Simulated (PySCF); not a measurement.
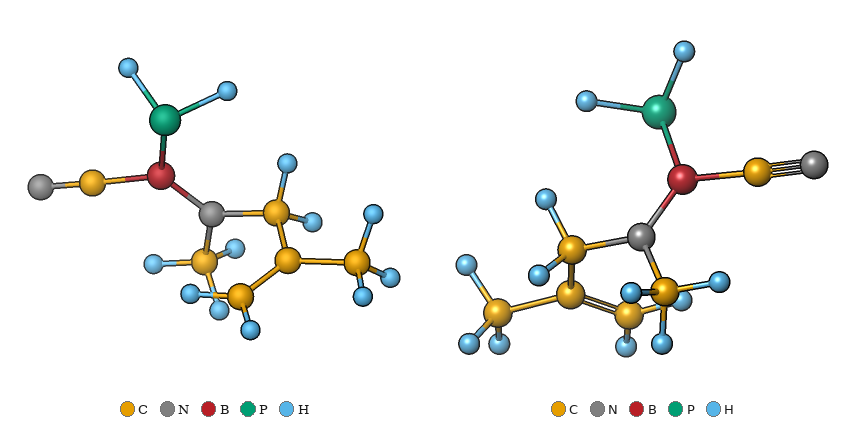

Both panels show the same species.

The geometry was computed by an optimisation with PBE0-D3(BJ)/def2-SVP. No frequency run is at hand to confirm it as a minimum.

Question: Which formula does it have?

Answer: C₆H₁₂BN₂P, 22 atoms: 6 carbon, 12 hydrogen, 1 boron, 2 nitrogen and 1 phosphorus.

Question: Describe its rings.

Answer: It has no ring.

Question: Name some functional groups or characteristic bonds that it holds.

Answer: Among them: nitrile, alkene.

More results for the same structure follow; atom numbers are the same in all pictures, views and colours differ.

Symmetry

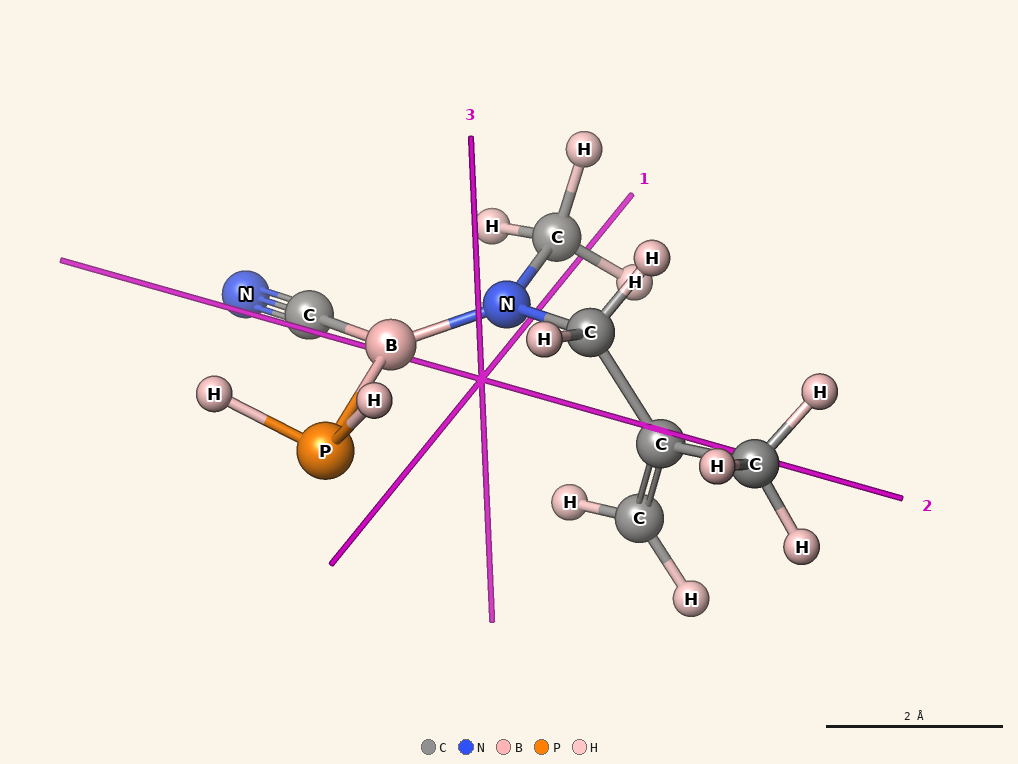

The three principal axes of inertia are drawn and numbered. Atoms fade into the background with distance from the viewer. No frequency run is at hand to confirm it as a minimum. Masses are those of the most abundant isotopes; constants are for the rigid equilibrium geometry.

Question: Which line is the a axis (least moment of inertia), which b and which c?

Answer: a is line 2, b is line 1, c is line 3; the moments are 316, 701, 875 u Å².

Question: Classify the rotor and give the rotational constants (GHz).

Answer: An asymmetric top (C1): A = 1.60, B = 0.721, C = 0.578 GHz. Ray's parameter κ is −0.72, nearer the prolate limit.

Electronic properties

No frequency run is at hand to confirm it as a minimum. Level of theory: PBE0/pcSseg-1 in chloroform (IEF-PCM) (PySCF 2.14.0).

Question: Estimate the HOMO energy (Kohn–Sham orbital).

Answer: −7.23 eV.

Question: Estimate the dipole moment.

Answer: 6.62 D.

Question: What is the HOMO–LUMO gap?

Answer: 5.84 eV.

NMR shielding

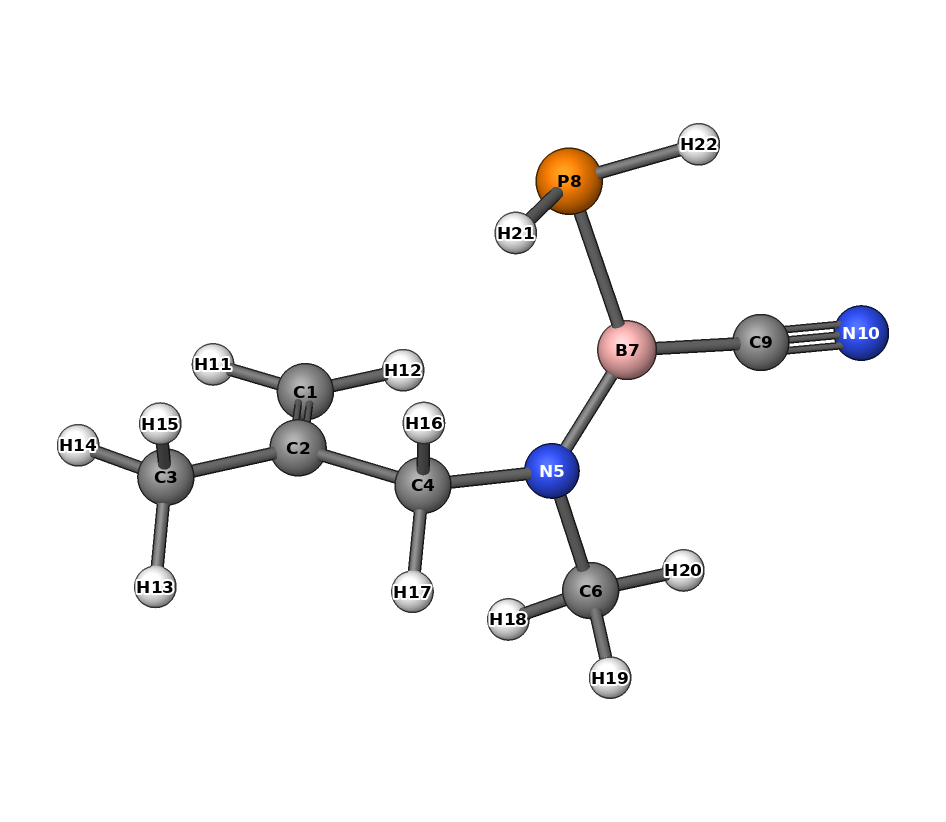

The questions are on isotropic NMR shieldings of the N atoms. No frequency run is at hand to confirm it as a minimum. Method: GIAO PBE0/pcSseg-1 NMR shielding, non-relativistic, IEF-PCM acetonitrile (PySCF 2.14.0).

List the isotropic NMR shieldings of the N atoms.

```json
{"atom": "N5", "σ (ppm)": "100.3"}
{"atom": "N10", "σ (ppm)": "−79.1"}
```

Charges

The questions are on Hirshfeld charges. No frequency run is at hand to confirm it as a minimum. Properties computed with PBE0/pcSseg-1 in acetonitrile (IEF-PCM) (PySCF 2.14.0).

List the Hirshfeld charges.

```
atom  value (e)
  C1      −0.13
  C2       0.01
  C3      −0.11
  C4      −0.01
  N5      −0.08
  C6      −0.05
  B7       0.11
  P8      −0.01
  C9       0.01
 N10      −0.26
 H11       0.05
 H12       0.04
 H13       0.05
 H14       0.05
 H15       0.05
 H16       0.05
 H17       0.06
 H18       0.05
 H19       0.06
 H20       0.05
 H21       0.01
 H22       0.00
```

Wall-clock times with 22 atoms in the input: PBE0/pcSseg-1 NMR shielding (2 runs), 2.5 to 2.7 min each; PBE0-D3(BJ)/def2-SVP geometry optimisation, 13 min. They ran on one thread (processor not recorded). This isn't a like-for-like benchmark.
